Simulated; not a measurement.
A series of calculations on C2H9BO

## 1. Relaxation

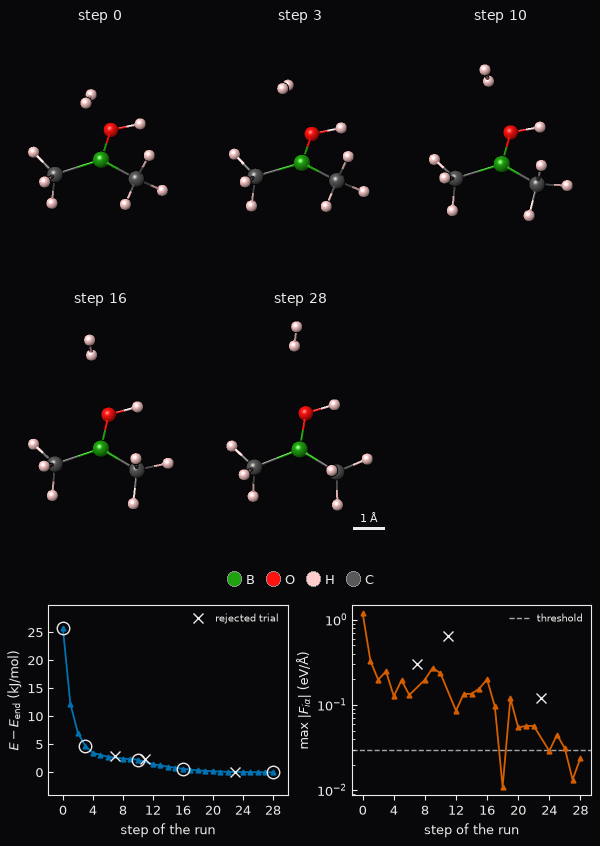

Frames of a relaxation of C2H9BO, marked on the history of the run. The picture is a ball-and-stick view, seen at a tilt.

The run was meant to prepare an end point of a later path (reaction) calculation, from a guessed geometry; whether the relaxed structure still is that end point isn't judged here.

All numbers below come from RKS B3LYP-D4/6-31G*. Settings: no spin polarisation; force threshold 0.03 eV/Å; at most 50 steps.

Q: Describe the path.

A: The energy falls by 25.8 kJ/mol in 25 accepted moves (28 points after the start). The largest force component goes from 1.2 to 0.024 eV/Å. The line search rejected the trial steps at points 7, 11, 23 of the run, counted from 0. The forces were under the threshold at step 18 (counted from 0), but the run went on from there. The atom that moves furthest after the best rigid fit is an H atom (1.99 Å). By element the largest moves are H 1.99 Å, O 0.38 Å, C 0.34 Å, B 0.24 Å. Some distances before and after: H–H 0.707 → 0.744 Å, B–O 1.390 → 1.370 Å. Bond angles that change, for instance: B–C–H 111.5° → 114.7°. Among other motions, groups turn about B–C by about 45°. From step 0 to 3: an H atom moves most (0.58 Å), energy −21.1 kJ/mol. From step 3 to 10: an H atom moves most (0.60 Å), energy −2.42 kJ/mol. From step 10 to 16: an H atom moves most (0.47 Å), energy −1.63 kJ/mol. From step 16 to 28: an H atom moves most (0.56 Å), energy −0.65 kJ/mol.

```
step  E − E(0), kJ/mol  largest force component, eV/Å      note
   0              0.00                         1.1852          
   1            -13.58                         0.3279          
   2            -18.74                         0.1970          
   3            -21.10                         0.2483          
   4            -22.33                         0.1267          
   5            -22.66                         0.1943          
   6            -23.01                         0.1309          
   7            -22.88                         0.3032  rejected
   8            -23.33                         0.1973          
   9            -23.44                         0.2724          
  10            -23.52                         0.2354          
  11            -23.47                         0.6488  rejected
  12            -24.32                         0.0858          
  13            -24.55                         0.1346          
  14            -24.77                         0.1347          
  15            -24.98                         0.1558          
  16            -25.15                         0.1995          
  17            -25.31                         0.0960          
  18            -25.45                         0.0110          
  19            -25.51                         0.1196          
  20            -25.60                         0.0544          
  21            -25.66                         0.0567          
  22            -25.70                         0.0568          
  23            -25.70                         0.1216  rejected
  24            -25.74                         0.0289          
  25            -25.76                         0.0447          
  26            -25.77                         0.0309          
  27            -25.78                         0.0133          
  28            -25.79                         0.0236
```

Limits of the set-up: the start holds two separate molecules, 2.2 Å apart at their closest, whose relative position is a soft coordinate.

## 2. Relaxation

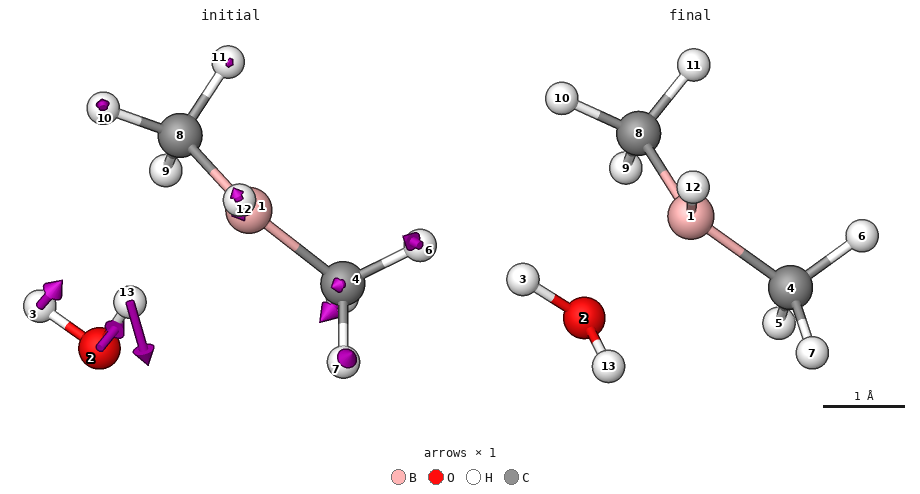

The structure of C₂H₉BO before (left) and after (right) a relaxation, at one scale. The purple arrows give the displacements, at their true length.

Style: ball-and-stick. Shown at a tilt.

The run was meant to prepare an end point of a later path (reaction) calculation, from a guessed geometry; whether the relaxed structure still is that end point isn't judged here.

Method: RKS B3LYP-D4/6-31G*.

Input
```yaml
crystal:
  periodic: [false, false, false]
  atoms:
    - { symbol: B, position_ang: [0.031187, 0.586033, -0.438615] }
    - { symbol: O, position_ang: [-0.029328, 0.142234, 2.126628] }
    - { symbol: H, position_ang: [-0.972393, -0.084091, 2.16707] }
    - { symbol: C, position_ang: [1.39916, -0.043972, -0.878267] }
    - { symbol: H, position_ang: [1.327926, -1.086536, -1.20906] }
    - { symbol: H, position_ang: [1.807082, 0.545376, -1.715681] }
    - { symbol: H, position_ang: [2.149728, 0.019123, -0.080596] }
    - { symbol: C, position_ang: [-1.367277, -0.031243, -0.810387] }
    - { symbol: H, position_ang: [-1.362529, -1.128275, -0.821636] }
    - { symbol: H, position_ang: [-2.21152, 0.317462, -0.203423] }
    - { symbol: H, position_ang: [-1.58777, 0.284571, -1.844901] }
    - { symbol: H, position_ang: [0.057988, 1.685112, 0.04077] }
    - { symbol: H, position_ang: [-0.030555, 1.074907, 1.802197] }
basis:
  gaussian: { orbitals: "6-31G*" }
hamiltonian:
  xc: b3lyp
  dispersion: d4
relax:
  f_tol: 0.03
  max_steps: 50
```

Command:
```bash
dft run input.yaml --threads 1 --pin off --max-ram 2048MiB --backend cpu --events-out ev --progress --plain --runs-dir out
```

What changed between the two?

Answer. The atom that moves furthest after the best rigid fit is H13 (0.93 Å). Largest moves by element: H 0.93 Å, O 0.63 Å, B 0.25 Å, C 0.20 Å. Near-neighbour distances that change, for instance: B1–O2 2.604 → 1.836 Å, B1–C4 1.569 → 1.597 Å, B1–H12 1.199 → 1.215 Å, O2–H13 0.987 → 0.973 Å. Bond angles that change, for instance: C4–B1–C8 123.5° → 118.6°, B1–C4–H7 111.7° → 114.3°, C8–B1–H12 118.3° → 115.7°. The energy falls by 21.9 kJ/mol in 15 accepted moves (20 points after the start). Largest force component: 0.69 eV/Å at the start, 0.021 eV/Å at the end. The line search rejected the trial steps at points 1, 7, 13, 15, 17 of the run, counted from 0. The forces were under the threshold at step 14 (counted from 0), but the run went on from there.

## 3. Path

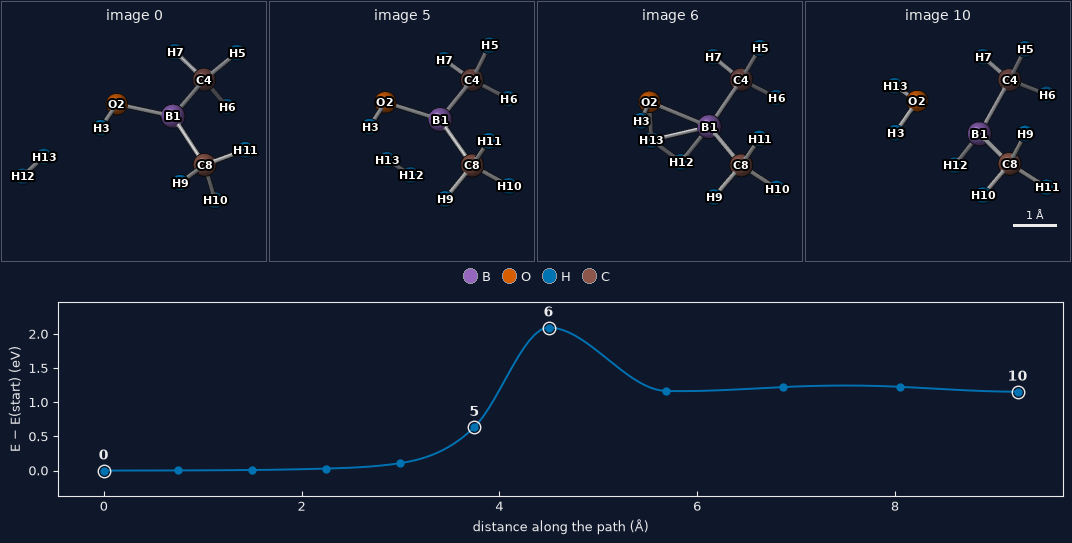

NEB run on C₂H₉BO, made up at the start of C2H7BO and H$_{2}$. Images are numbered from 0 (start) to 10 (end). The picture is a ball-and-stick view, seen from a free direction.

All numbers below come from RKS B3LYP-D4/6-31G*. Run with 9 movable images; climbing image; force threshold 0.05 eV/Å; iteration limit 60; starting path through a guess of the saddle point.

### What happens along the path, and what is the barrier?

The highest point, image 6, lies 2.09 eV above the start and 0.94 eV above the end; the end is at +1.15 eV relative to the start. The path has more than one stage, and so few images may leave a stage unresolved. Breaking: B1–O2 (1.37 → 1.62 at the top → 1.84 Å), H12–H13 (0.74 → 1.02 at the top → 2.48 Å). Forming: B1–H12 (4.11 → 1.38 at the top → 1.22 Å), O2–H13 (2.58 → 1.26 at the top → 0.97 Å). The band converged in 16 iterations. The largest component of the band force went from 18 to 0.05 eV/Å. The climbing image converged on the top of the path. Its vibrational analysis gives one imaginary mode (1383i cm⁻¹), as a transition state must have.

Limits of the set-up: the start holds two separate molecules, 2.6 Å apart at their closest, whose relative position is a soft coordinate.

The run took 8.1 min on 1 thread of Arm Neoverse V1 (shared host), peak memory 0.16 GiB.
